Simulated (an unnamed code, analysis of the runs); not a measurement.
# Scatterers in a linear C chain, part 5 of 5

Which defect blocks the current most, and in which spin?

unnamed code; DFT LDA, plane waves, PAW; relaxation of a chain's period (the session's first sound run).

So far, conductance of the junction (G₀): step 4 (transmission, 16 atoms, spin none, defect one atom moved …) 0.984; step 7 (spin polarised, linear C chain, one C replaced by Ni, defect …) 1.33; step 10 (18 atoms, defect HH set into the chain) 0.0329. Also absolute moment (μB): step 6 (relaxing the junction, 16 atoms, spin collinear, defect one …) 0.479; step 7 0.651.

### Step 11. Conductance and thermopower from T(E), 18 atoms

This step: Landauer integrals over the computed T(E), interpolated linearly between its energies (analysis of the runs above).

Numbers from this step:

| Property | Result |
| --- | --- |
| conductance at 300 K, interpolated from T(E) | 0.03293 G₀ |
| thermopower at 300 K | -2.469 μV/K |
| Lorenz number over L0 | 1.000 |

T(E) held rigid; rough near sharp steps of T(E). The conductance at 300 K by shift of the leads' level:

```csv
shift of the leads' level (eV),conductance at 300 K (G₀)
-1.50,0.0259
-1.25,0.0255
-1.00,0.0259
-0.75,0.0269
-0.50,0.0284
-0.25,0.0304
0.00,0.0329
0.25,0.0361
0.50,0.0401
0.75,0.0456
1.00,0.0530
1.25,0.0631
1.50,0.0769
```

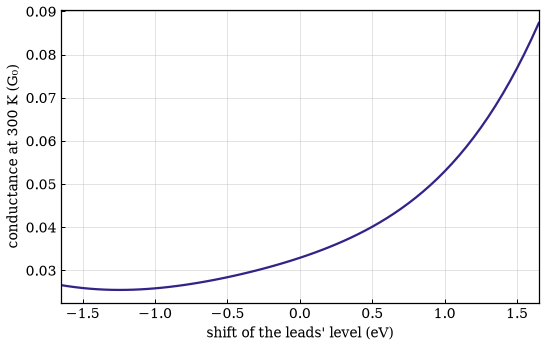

Conductance at 300 K, plotted against shift of the leads' level.

T(E) held rigid; rough near sharp steps of T(E). The thermopower at 300 K by shift of the leads' level:

```csv
shift of the leads' level (eV),thermopower at 300 K (μV/K)
-1.6,1.35
-1.4,0.598
-1.2,-0.164
-1.0,-0.818
-0.8,-1.32
-0.6,-1.69
-0.4,-1.97
-0.2,-2.21
0.0,-2.47
0.2,-2.79
0.4,-3.18
0.6,-3.66
0.8,-4.20
1.0,-4.77
1.2,-5.34
1.4,-5.86
1.6,-6.27
```

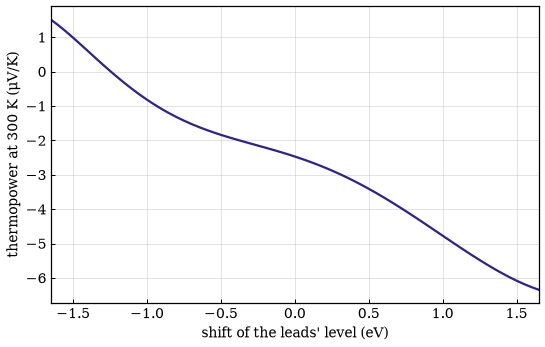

Thermopower at 300 K against shift of the leads' level.

The two levels move by half the bias each and T(E) is held rigid. The current from the zero-bias T(E) by bias:

```csv
bias (V),current from the zero-bias T(E) (μA)
0.000,0
0.100,0.255
0.200,0.511
0.300,0.766
0.400,1.02
0.500,1.28
0.600,1.54
0.700,1.80
0.800,2.06
0.900,2.32
1.000,2.59
1.100,2.85
1.200,3.12
1.300,3.39
1.400,3.67
1.500,3.95
1.600,4.23
1.700,4.52
1.800,4.81
1.900,5.11
2.000,5.41
```

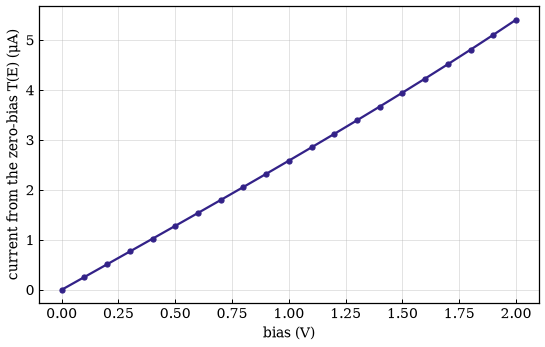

Current from the zero-bias T(E) against bias.

The thermopower is -2.47 μV/K. The Lorenz ratio is 1.00, where the Wiedemann-Franz law gives 1. Moving the level by up to 0.1 eV either way gives -2.6 to -2.3 μV/K.

### Step 12. The same system on other settings: output.transmission.reduced_basis = false

This step: DFT LDA, plane waves, PAW; transmission of a junction in a chain; changed: output.transmission.reduced_basis = false (unnamed code).

System of this step: linear C chain, one atom moved sideways, not relaxed. The cell holds 16 atoms: 16 C. Its edges and angles: a = 7.500 Å, b = 7.500 Å, c = 20.407 Å, α = 90.0°, β = 90.0°, γ = 90.0°. Regions: held atoms, 8 atoms (8 C); free atoms, 8 atoms (8 C). Vacuum lies along a and b. The structure's axis is c.

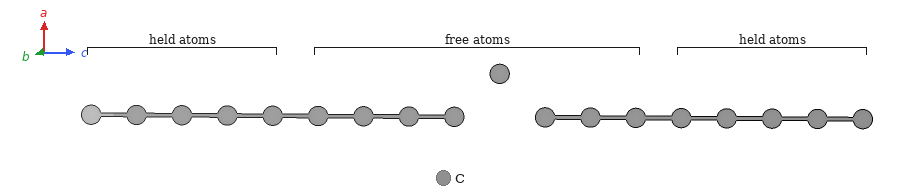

The cell of this step (carbon grey). Some periodic images of atoms are drawn too.

The atoms of the transmission run (one atom moved sideways, not relaxed) are kept and the input is varied, to see whether the result depends on it. The ELF is not written this time.

File input.yaml:

```yaml
crystal:
  lattice:
    - [7.5, 0.0, 0.0]
    - [0.0, 7.5, 0.0]
    - [0.0, 0.0, 20.4067574276]
  atoms:
    - { symbol: C, position: [0.5, 0.5, 0.0] }
    - { symbol: C, position: [0.5, 0.5, 0.0625] }
    - { symbol: C, position: [0.5, 0.5, 0.125] }
    - { symbol: C, position: [0.5, 0.5, 0.1875] }
    - { symbol: C, position: [0.5, 0.5, 0.25] }
    - { symbol: C, position: [0.5, 0.5, 0.3125] }
    - { symbol: C, position: [0.5, 0.5, 0.375] }
    - { symbol: C, position: [0.5, 0.5, 0.4375] }
    - { symbol: C, position: [0.66, 0.5, 0.5] }
    - { symbol: C, position: [0.5, 0.5, 0.5625] }
    - { symbol: C, position: [0.5, 0.5, 0.625] }
    - { symbol: C, position: [0.5, 0.5, 0.6875] }
    - { symbol: C, position: [0.5, 0.5, 0.75] }
    - { symbol: C, position: [0.5, 0.5, 0.8125] }
    - { symbol: C, position: [0.5, 0.5, 0.875] }
    - { symbol: C, position: [0.5, 0.5, 0.9375] }
kpoints:
  mp_grid: { grid: [1, 1, 6] }
scf:
  occupations: { method: fermi_dirac, width: 0.05 }
hamiltonian:
  xc: lda
output:
  transmission:
    e_range: [-2, 2]
    de: 0.035
    kmesh: [1, 1]
    reduced_basis: false
    leads: [[15, 0]]
  dos: { projected: true, e_range: [-4, 3] }
  write_potential: true
  write_density: true
  volumetric_format: npy
```

Command:

```console
dft run input.yaml --threads 4 --pin off --max-ram 8192MiB --backend cpu --events-out ev --progress --plain --runs-dir out
```

Numbers of over 12 decimals in the logs are rounded to 6 here.

Output:

```text
[...]
Crystal: 16 atoms, lattice volume = 1147.880 Å³
Basis set: ecut = 420 eV, 22501 PW (Γ)
Bands: 48, of which v1, the nominal top of the filled ones, is band 32 counted from 1 (31 counted from 0)
Symmetry: 4 space group operations
[...]
k-points: 4 of 6
[...]
SCF iter   1: F=—  HF=-3862.121324 eV  |F-HF|=—  |Δ(HF+E_count)|=         —  Δρ=5.09e-3  dr2=3.45e-1  ethr=1.77e-3  ⟨swp⟩=13.5  Hψ=1328  notcnv=0  defer=14
[...]
SCF iter   9: F=-3862.105745 eV  HF=-3862.105745 eV  |F-HF|=2.56e-8  |Δ(HF+E_count)|=   1.84e-6  Δρ=2.67e-6  dr2=9.13e-8  ethr=1.56e-10  ⟨swp⟩=19.0  Hψ=1130  notcnv=0
SCF 1 converged in 9 iterations: F = -3862.105745 eV  dr2 = 9.13e-8
[...]
transmission: 6 of 29 steps passed
transmission: 10 of 29 steps passed
[...]
transmission: 29 of 29 steps passed
[...]
SCF converged after 9 iterations
Free energy (F): -3862.105745 eV
[...]
Internal energy: -3862.051085 eV  (E = F + TS)
E sigma→0 (E₀):  -3862.078415 eV
Entropy (-TS):   -0.054660 eV (-3.416 meV/atom)
Fermi energy:    -4.162101 eV
[...]
--- Band table (eV) ---
  k-point 0: bands = [... 28 lower, -6.1297, -5.7324, -5.0103, -4.1503, -3.9606, -3.8563, -2.8649, -1.8876, ... 12 higher]
  k-point 1: bands = [... 28 lower, -6.0872, -5.6089, -5.0513, -4.2758, -4.1116, -3.5310, -2.8826, -2.0281, ... 12 higher]
  k-point 2: bands = [... 28 lower, -6.0070, -5.3639, -5.1320, -4.6110, -4.0378, -3.1659, -2.9203, -2.3219, ... 12 higher]
  k-point 3: bands = [... 28 lower, -5.9672, -5.1842, -5.1727, -4.8160, -4.0018, -2.9405, -2.9244, -2.5472, ... 12 higher]
--- Transmission ---
  basis      : 497 plane waves across, 29 finite elements along
  points     : 1, standing for a mesh of 1 x 1
[...]
filled         : 67.3 meV over the level at which it is neutral
    channels       : 2.000000e0 a spin
[...]
junction   : crystal 0 to crystal 0, 0.11 to 19.24 Å
    transmission   : 9.830180e-1 a spin
    conductance    : 1.3549e14 S/m² at 300 K (1.3550e14 on every other energy)
[...]
resistance     : 3.7508e-3 Ω µm² beyond half of each lead's own
```

It took 3.9 min on 4 threads of Arm Neoverse V1, shared host; peak memory 3 GiB.

Numbers from this step:

| Quantity | Value |
| --- | --- |
| energy at zero smearing | -3862.0784 eV |
| transmission at the energy nearest the Fermi level, one spin | 0.9830 |
| step of the lead's Hamiltonian | 13.9 meV |
| conductance of the junction | 0.9836 G₀ |

Table of transmission, one spin by energy, zero at the Fermi level:

```csv
energy (eV),"transmission, one spin"
-2.0000,0.420
-1.7550,0.479
-1.5100,0.558
-1.2650,0.644
-0.9850,0.742
-0.7400,0.819
-0.4950,0.884
-0.2500,0.938
-0.0050,0.983
0.2400,1.02
0.4850,1.03
0.7650,1.01
1.0100,0.946
1.2550,0.850
1.5000,0.734
1.7450,0.614
```

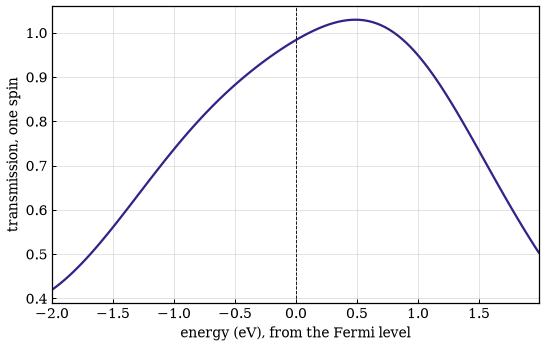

Transmission, one spin, plotted against energy.

The open channels of the lead, one spin stays at 2 for energy from -2 to 1.99 eV.

It took 3.9 min against 19 s for the run it varies, and the conductance is 0.984 G₀ against 0.984 G₀.

The transmission at the energy nearest the Fermi level, one spin, channels at the energy nearest the Fermi level, one spin, step of the lead's Hamiltonian and conductance of the junction stay within 0.2 % plus 0.001 of the run it varies.

### Step 13. Summary of results

| Property | Result |
| --- | --- |
| conductance of the perfect wire | 2.00 G₀ |
| conductance, one atom moved sideways, not relaxed | 0.984 G₀ |
| thermopower, one atom moved sideways, not relaxed | -1.19 μV/K |
| conductance, one C replaced by Ni | 1.33 G₀ |
| thermopower, one C replaced by Ni | 3.95 μV/K |
| conductance, HH set into the chain | 0.0329 G₀ |
| thermopower, HH set into the chain | -2.47 μV/K |

What this shows: The lowest conductance comes with HH set into the chain (0.0329 G₀) and the highest with one C replaced by Ni (1.33 G₀). With one atom moved sideways, not relaxed, 49 % of the conductance of that run's own lead (2.00 G₀) is left. With one C replaced by Ni, 67 % of the conductance of that run's own lead (2.00 G₀) is left. With HH set into the chain, 2 % of the conductance of that run's own lead (2.00 G₀) is left, so it blocks most of the current. Transport is coherent and elastic here: the atoms are frozen, so scattering by vibrations plays no part. The free region is short: held atoms still bear up to 4.6 eV/Å after a relaxation, and in that cell it isn't centred on the defect. No search over magnetic orders was made; another may lie lower. In 1 run the program finds the step of the lead's Hamiltonian too large, so longer leads may change the transmission. The lead's cell of one atom keeps the chain straight and evenly spaced; a zigzag or dimerised form may lie lower.

[Logs are printed without paths, hosts, clocks, repeated set-up lines and the standing remarks that a program may print on its own settings, such as how far it seeks lower states.]

[Hosts, paths, dates, database ids (printed as entryN), source tags and the programs' standing remarks are cut or masked in the printed files.]
